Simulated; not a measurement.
# States layer by layer in 1T-SnCl₂ bilayer

The density of states of 1T-SnCl₂ bilayer, projected onto the atoms of each layer (PBE-D3(BJ), 18 × 18 k-points in the plane). Symbols along the top name the layers, the dashed line is the valence edge. The brightest or darkest 1 % of values share one colour.

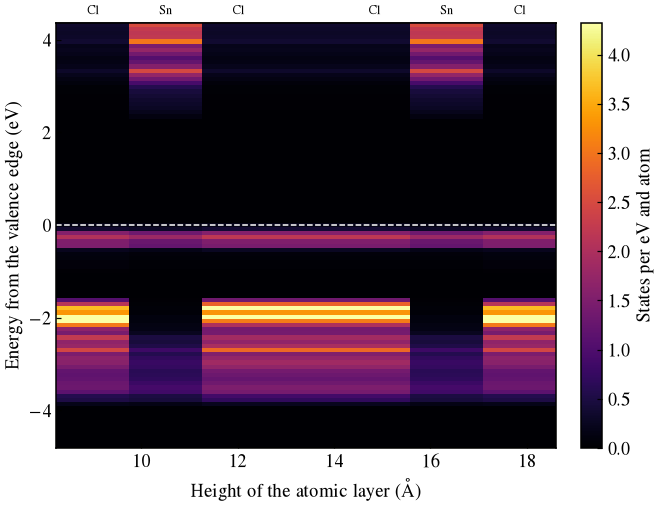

On this mesh of k-points the gap is 2.25 eV, and no layer has states in it. In the top 1 eV of the valence band the Cl layers at 9.0, 12.0, 14.8 and 17.8 Å have the most states per atom (0.65 per eV), in the lowest 1 eV of the conduction band the Sn layers at 10.5 and 16.3 Å (0.56). Only some of the empty bands were computed, so the map stops below the last of them and may lack states near its top. Spin–orbit coupling is left out. Whether such a sheet can be made isn't tested here.

Measured cost: 61 s on 2 threads of Arm Neoverse V1, shared host (SCF, bands and DOS, PBE-D3(BJ), SnCl2, 6 atoms, k-mesh 18×18×1, cutoff 420 eV).
